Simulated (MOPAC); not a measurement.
# CH4GaSe (SMILES [CH3][Ga][SeH]): AM1

What is the vertical ionisation energy of CH4GaSe at AM1? 

Program for the calculation: MOPAC 23.2.5.

9 further runs of the same task are left out: 9 set aside as unsound or not needed.

### Step 1. Starting point

CH4GaSe: 7 atoms, total charge 0, spin state doublet. SMILES: `[CH3][Ga][SeH]`. The shape was relaxed beforehand at AM1. This is one conformer, not always the lowest.

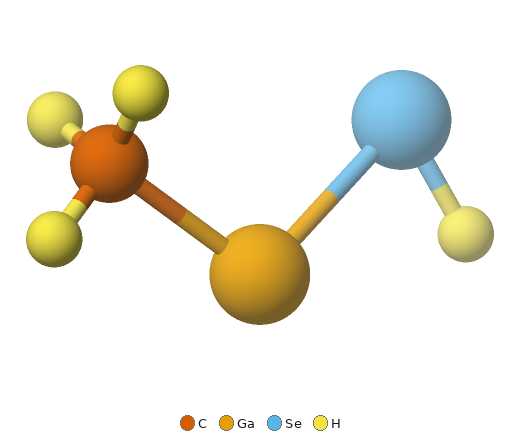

The structure, seen from a chosen angle (carbon orange, gallium amber, selenium blue, hydrogen yellow).

### Step 2. Vibrational wavenumbers at AM1

File mol.mop:

```
thermo force uhf am1 aux(precision=9) threads=1
CH4GaSe, AM1

C -0.946054 1 0.767618 1 -0.428556 1
Ga -0.177949 1 -0.909798 1 0.618517 1
Se 2.316142 1 -0.751506 1 0.311476 1
H -0.599224 1 1.722412 1 0.000125 1
H -0.737473 1 0.716474 1 -1.509991 1
H -2.026625 1 0.610116 1 -0.224843 1
H 2.186366 1 -1.918722 1 1.092552 1
```

The run is started by

```bash
$ mopac mol.mop
```

mol.out, shortened:

```text
MOPAC v23.2.5
AM1 CALCULATION RESULTS
[...]
           Empirical Formula: C H4 Ga Se  =     7 atoms
      MOLECULAR POINT GROUP   :   Cs
[...]
 DIPOLE           X         Y         Z       TOTAL
 POINT-CHG.     1.339     4.089     0.001     4.303
 HYBRID         0.617    -0.868     0.000     1.065
 SUM            1.956     3.221     0.002     3.768
          GRADIENT NORM =   0.04909
[...]
          ZERO POINT ENERGY      25.240 KCAL/MOL
[...]
 FREQUENCY            61.66         C 1 -- H 6         +37.5% (999.0%)      0.0%
[...]
 FREQUENCY            84.13         C 1 -- Ga2         +29.5% (791.7%)      4.4%
[...]
 FREQUENCY          1853.45         Se3 -- H 7        +100.0% (100.0%)     99.9%
[...]
 FREQUENCY          3078.62         C 1 -- H 6         +86.4% ( 95.2%)     99.8%
[...]
 FREQUENCY          3131.31         C 1 -- H 5         +49.1% ( 72.2%)     97.6%
[...]
 FREQUENCY          3191.07         C 1 -- H 5         +45.0% ( 64.8%)     98.2%
[...]
   TEMP. (K)   PARTITION FUNCTION   H.O.F.    ENTHALPY  HEAT CAPACITY ENTROPY
                                   KCAL/MOL   CAL/MOLE    CAL/K/MOL  CAL/K/MOL
 298.00  VIB.     0.4734D+02                  2353.4317    13.3448    15.5629
         ROT.     0.1798D+06                   888.2803     2.9808    27.0252
         INT.     0.8512D+07                  3241.7120    16.3257    42.5881
         TRA.     0.2044D+28                  1480.4672     4.9680    41.2037
         TOT.                        8.860    4722.1792    21.2937    83.7918
 200.00  VIB.     0.1199D+02                  1164.8362    10.7343    10.7607
         ROT.     0.9886D+05                   596.1613     2.9808    25.8365
[...]
           FORCE CONSTANT IN CARTESIAN COORDINATES (Millidynes/A)
    ATOM   CHEMICAL       X               Y               Z
   NUMBER   SYMBOL  FORCE CONSTANT  FORCE CONSTANT  FORCE CONSTANT
      1       C        3.929680        7.119429        7.626555
      2      Ga        1.652890        1.018972        0.133071
      3      Se        1.704756        1.354825        0.026931
      4       H        1.098516        1.528069        3.992897
      5       H        1.098846        1.528152        3.992486
      6       H        0.449164        5.204541        0.635304
      7       H        1.675443        0.398774        0.032499
[...]
 * JOB ENDED NORMALLY *
[...]
```

Run time: 0.14 s. Hardware: 1 thread of Arm Neoverse V1, shared host.

### Step 3. The singlet cation: a single-point energy at AM1

File input.mop:

```
AM1 DISP CHARGE=1 1SCF AUX(PRECISION=6) THREADS=1
energy of CH4GaSe

C     -0.946054 +1     0.767618 +1    -0.428556 +1
Ga    -0.177949 +1    -0.909798 +1     0.618517 +1
Se     2.316142 +1    -0.751506 +1     0.311476 +1
H     -0.599224 +1     1.722412 +1     0.000125 +1
H     -0.737473 +1     0.716474 +1    -1.509991 +1
H     -2.026625 +1     0.610116 +1    -0.224843 +1
H      2.186366 +1    -1.918722 +1     1.092552 +1
```

The run is started by

```bash
$ mopac input.mop
```

input.out, shortened:

```text
MOPAC v23.2.5
AM1 CALCULATION RESULTS
[...]
           Empirical Formula: C H4 Ga Se  =     7 atoms
      MOLECULAR POINT GROUP   :   Cs
[...]
     SCF FIELD WAS ACHIEVED
[...]
                              SUM =        210.06211 KCAL/MOL = FINAL HEAT OF FORMATION
          TOTAL ENERGY            =       -379.63580 EV
          ELECTRONIC ENERGY       =       -940.63385 EV
          CORE-CORE REPULSION     =        560.99805 EV
          COSMO AREA              =        119.89 SQUARE ANGSTROMS
          COSMO VOLUME            =        107.66 CUBIC ANGSTROMS
          IONIZATION POTENTIAL    =         13.366836 EV
          HOMO LUMO ENERGIES (EV) =        -13.367 -7.566
          NO. OF FILLED LEVELS    =          8
          MOLECULAR WEIGHT        =        164.7376         POINT GROUP:  Cs
[...]
                             CARTESIAN COORDINATES
   1    C       -0.946054000     0.767618000    -0.428556000
   2   Ga       -0.177949000    -0.909798000     0.618517000
   3   Se        2.316142000    -0.751506000     0.311476000
   4    H       -0.599224000     1.722412000     0.000125000
   5    H       -0.737473000     0.716474000    -1.509991000
   6    H       -2.026625000     0.610116000    -0.224843000
   7    H        2.186366000    -1.918722000     1.092552000
           Empirical Formula: C H4 Ga Se  =     7 atoms
      MOLECULAR POINT GROUP   :   Cs
[...]
              NET ATOMIC CHARGES AND DIPOLE CONTRIBUTIONS
  ATOM NO.   TYPE          CHARGE      No. of ELECS.   s-Pop       p-Pop
    1          C          -0.248428        4.2484     1.24469     3.00374
    2         Ga           0.020109        2.9799     0.03346     2.94643
    3         Se           0.938954        5.0610     1.97385     3.08720
    4          H           0.131560        0.8684     0.86844
    5          H           0.132072        0.8679     0.86793
    6          H           0.143655        0.8563     0.85635
    7          H          -0.117923        1.1179     1.11792
 DIPOLE           X         Y         Z       TOTAL
 POINT-CHG.     3.470     1.935    -1.562     4.269
 HYBRID        -0.454    -0.985     0.688     1.284
 SUM            3.015     0.950    -0.874     3.280
[...]
 * JOB ENDED NORMALLY *
[...]
```

Run time: 0.04 s. Hardware: 1 thread of Arm Neoverse V1, shared host.

### Step 4. Results

Level: AM1.

| quantity | value |
| --- | --- |
| run 2, AM1: heat of formation | 8.9 kcal/mol |
| run 2, AM1: lowest harmonic wavenumber | 62 cm⁻¹ |
| run 2, AM1: highest harmonic wavenumber | 3191 cm⁻¹ |
| run 2, AM1: zero-point energy | 105.6 kJ/mol |
| singlet cation: total energy | -13.95136 Eh |
| singlet cation: HOMO energy | -13.37 eV |
| singlet cation: LUMO energy | -7.57 eV |
| singlet cation: HOMO–LUMO gap | 5.80 eV |
| singlet cation: heat of formation | 210.1 kcal/mol |
| vertical ionisation energy (to the singlet cation) | 8.725 eV |

**Reading.** Removing an electron at fixed nuclei costs 8.72 eV (201 kcal/mol). Only the singlet of the ionised species was computed; a triplet could lie lower. All 15 modes (run 2, AM1) are real, so the shape is a minimum at this level.
